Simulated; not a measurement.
A series of calculations on C₄H₁₂AlF

**1. Relaxation**

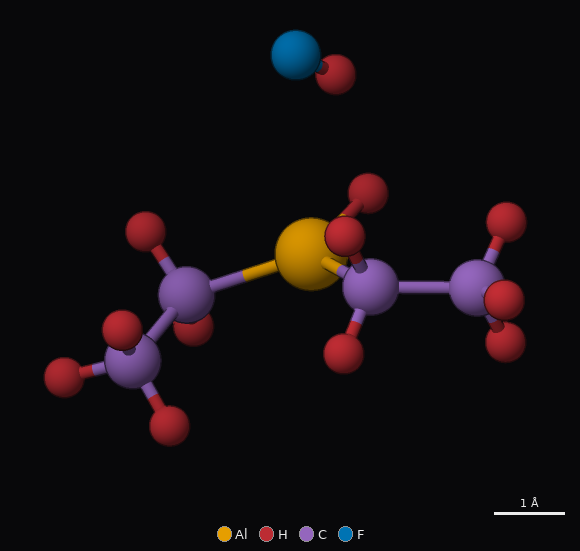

Starting structure of C4H12AlF. The picture is a ball-and-stick view, seen at a tilt.

The run was meant to prepare an end point of a later path (reaction) calculation, from a guessed geometry; whether the relaxed structure still is that end point isn't judged here.

All numbers below come from RHF/def2-SVP.

Input file:
```yaml
crystal:
  periodic: [false, false, false]
  atoms:
    - { symbol: Al, position_ang: [0.003711, 0.140943, -0.100061] }
    - { symbol: H, position_ang: [-0.101799, 0.271767, 1.465273] }
    - { symbol: C, position_ang: [1.805264, 0.115232, -0.911439] }
    - { symbol: H, position_ang: [2.050204, -0.945312, -1.067315] }
    - { symbol: H, position_ang: [1.757704, 0.53883, -1.921504] }
    - { symbol: C, position_ang: [2.934687, 0.784704, -0.114545] }
    - { symbol: H, position_ang: [3.91037, 0.642059, -0.586931] }
    - { symbol: H, position_ang: [2.778702, 1.8636, -0.02221] }
    - { symbol: H, position_ang: [3.006028, 0.386749, 0.901223] }
    - { symbol: C, position_ang: [-1.69478, 0.065063, -1.106367] }
    - { symbol: H, position_ang: [-2.234911, -0.823201, -0.751953] }
    - { symbol: H, position_ang: [-2.314425, 0.907804, -0.771624] }
    - { symbol: C, position_ang: [-1.622138, 0.049169, -2.639655] }
    - { symbol: H, position_ang: [-2.612927, -0.013638, -3.097177] }
    - { symbol: H, position_ang: [-1.144367, 0.951283, -3.030859] }
    - { symbol: H, position_ang: [-1.043087, -0.801624, -3.007896] }
    - { symbol: F, position_ang: [0.004148, -2.283806, 1.465078] }
    - { symbol: H, position_ang: [-0.033286, -1.521324, 1.967159] }
basis:
  gaussian: { orbitals: def2-SVP }
hamiltonian:
  xc: hf
relax:
  f_tol: 0.03
  max_steps: 50
```

Run as
```bash
dft run input.yaml --threads 4 --pin off --max-ram 5120MiB --backend cpu --events-out ev --progress --plain --runs-dir out
```

### What does the optimiser find from here?

The largest move after the best rigid fit is that of H5, 1.14 Å. By element the largest moves are H 1.14 Å, F 0.99 Å, C 0.49 Å, Al 0.25 Å. Among the contacts that change: Al1–F17 2.886 → 2.194 Å, Al1–H2 1.574 → 1.604 Å, Al1–C10 1.976 → 1.983 Å. New bonds form, among them: Al1–F17 (2.89 → 2.19 Å). Bond angles that change, for instance: C3–Al1–C10 125.0° → 121.8°, Al1–C3–H4 105.9° → 108.8°, Al1–C3–H5 109.5° → 107.5°. Among other motions, groups turn about Al1–C3 by about 50°, Al1–C10 by about 20°. The energy falls by 18.9 kJ/mol in 21 accepted moves (23 points after the start). The largest force component goes from 0.39 to 0.027 eV/Å. The line search rejected the trial steps at points 1, 8 of the run, counted from 0. The forces were under the threshold at step 17 (counted from 0), but the run went on from there. The run took 29 s on 4 threads of Intel(R) Xeon(R) 6975P-C (Granite Rapids) (shared host), peak memory 0.41 GiB.

Step by step:

| step | E − E(0), kJ/mol | largest force component, eV/Å | note |
| --- | --- | --- | --- |
| 0 | 0.00 | 0.3865 |  |
| 1 | 11.89 | 3.2644 | rejected |
| 2 | -2.19 | 0.7856 |  |
| 3 | -4.49 | 0.6529 |  |
| 4 | -8.04 | 0.6244 |  |
| 5 | -10.42 | 1.3678 |  |
| 6 | -12.89 | 1.2020 |  |
| 7 | -14.46 | 0.2490 |  |
| 8 | -13.66 | 0.3366 | rejected |
| 9 | -15.57 | 0.1512 |  |
| 10 | -15.83 | 0.0395 |  |
| 11 | -16.01 | 0.2442 |  |
| 12 | -16.45 | 0.1125 |  |
| 13 | -16.59 | 0.1855 |  |
| 14 | -17.17 | 0.0603 |  |
| 15 | -17.26 | 0.2620 |  |
| 16 | -17.90 | 0.0923 |  |
| 17 | -18.15 | 0.0182 |  |
| 18 | -18.34 | 0.1401 |  |
| 19 | -18.54 | 0.0820 |  |
| 20 | -18.71 | 0.0166 |  |
| 21 | -18.80 | 0.0337 |  |
| 22 | -18.83 | 0.0432 |  |
| 23 | -18.85 | 0.0273 |  |

The structure at the end:

```xyz
18

Al   -0.0543    0.3720   -0.0315
H    -0.2087    0.8329    1.4970
C     1.7182    0.5763   -0.8990
H     1.7973   -0.1529   -1.7165
H     1.7286    1.5545   -1.4016
C     2.9502    0.4652    0.0117
H     3.8869    0.6053   -0.5352
H     2.9289    1.2113    0.8113
H     3.0078   -0.5166    0.4934
C    -1.7202    0.1787   -1.0902
H    -2.4396   -0.4025   -0.4978
H    -2.1725    1.1783   -1.1600
C    -1.6056   -0.4232   -2.4986
H    -2.5724   -0.4753   -3.0074
H    -0.9389    0.1652   -3.1349
H    -1.2034   -1.4404   -2.4734
F     0.1839   -1.6838    0.6964
H     0.1627   -1.7167    1.6056
```

The end point in the same view:

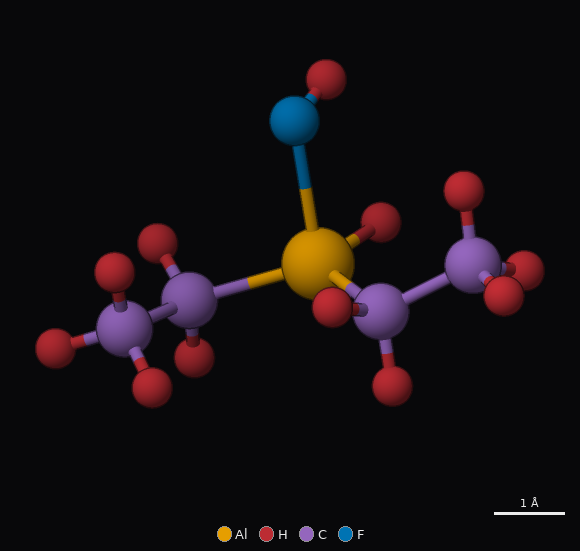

Limits of the set-up: Hartree-Fock leaves out electron correlation.

**2. Relaxation**

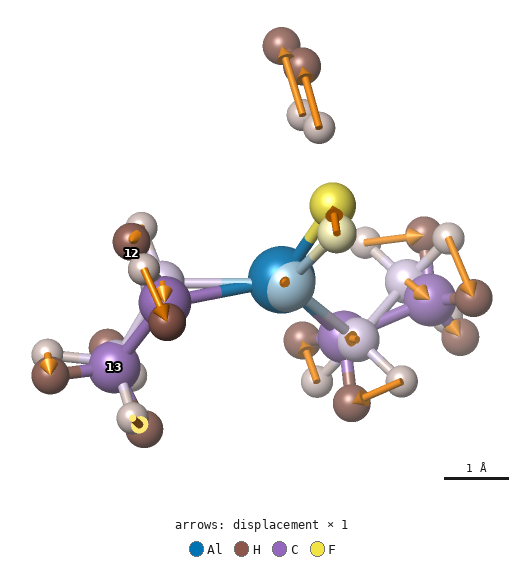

This is a relaxation of C4H12AlF. The starting structure is drawn faded, the final one solid; orange arrows show the displacements, at their true length. The two geometries are superimposed by the best rigid fit.

Style: ball-and-stick. Shown at a tilt.

The run was meant to prepare an end point of a later path (reaction) calculation, from a guessed geometry; whether the relaxed structure still is that end point isn't judged here.

Level of theory: RHF/def2-SVP. Set-up: no spin polarisation; force threshold 0.03 eV/Å; at most 50 steps.

Question: Atoms of which element are displaced furthest, and by how much?

Answer: Hydrogen: up to 1.31 Å, against 0.69 Å for fluorine.

Question: What happened in the run?

Answer: The energy falls by 0.135 eV in 25 accepted moves (28 points after the start). Largest force component: 1.6 eV/Å at the start, 0.021 eV/Å at the end. The line search rejected the trial steps at points 6, 12, 27 of the run, counted from 0. The forces were under the threshold at step 7 (counted from 0), but the run went on from there. The atom that moves furthest after the best rigid fit is an H atom (1.31 Å). Largest moves by element: H 1.31 Å, F 0.69 Å, C 0.57 Å, Al 0.17 Å. Near-neighbour distances that change, for instance: H–H 0.712 → 0.747 Å, Al–F 1.681 → 1.665 Å. Among other motions, groups turn about Al–C by about 60°, Al–C by about 40°.

Limits of the set-up: Hartree-Fock leaves out electron correlation.

**3. Path**

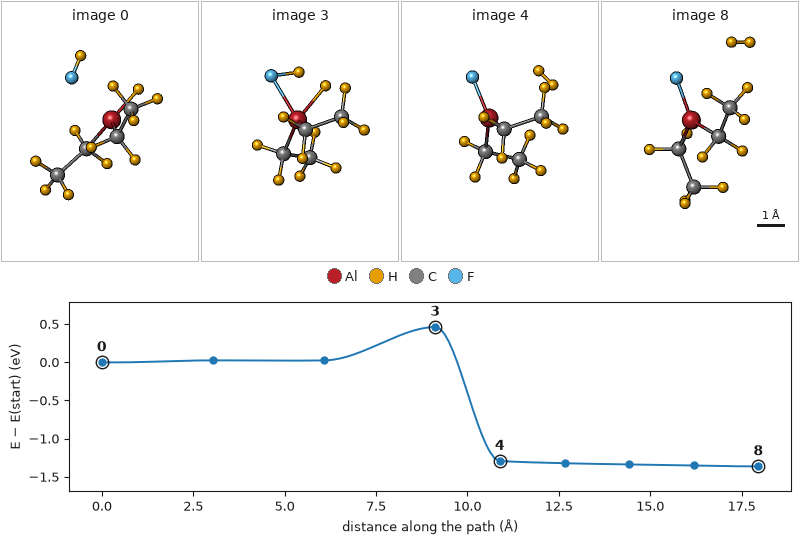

NEB run on C₄H₁₂AlF. Images are numbered from 0 (start) to 8 (end). A ball-and-stick model, seen from a free direction.

Level of theory: RHF/def2-SVP. Run with 7 movable images; climbing image; force threshold 0.05 eV/Å; iteration limit 60; starting path through a guess of the saddle point.

**Describe the mechanism and the energy profile.**

Forward barrier 0.46 eV, backward barrier 1.83 eV, with image 3 at the top; the reaction energy is −1.36 eV. Breaking: Al–H (1.60 → 3.88 Å), F–H (0.91 → 2.68 Å). Forming: Al–F (2.19 → 1.67 Å), H–H (2.58 → 0.75 Å). The band converged in 31 iterations. The largest component of the band force went from 22 to 0.036 eV/Å. The climbing image converged on the top of the path. Its vibrational analysis gives 2 imaginary modes over 30i cm⁻¹, so it isn't confirmed as a transition state.

Limits of the set-up: Hartree-Fock leaves out electron correlation.
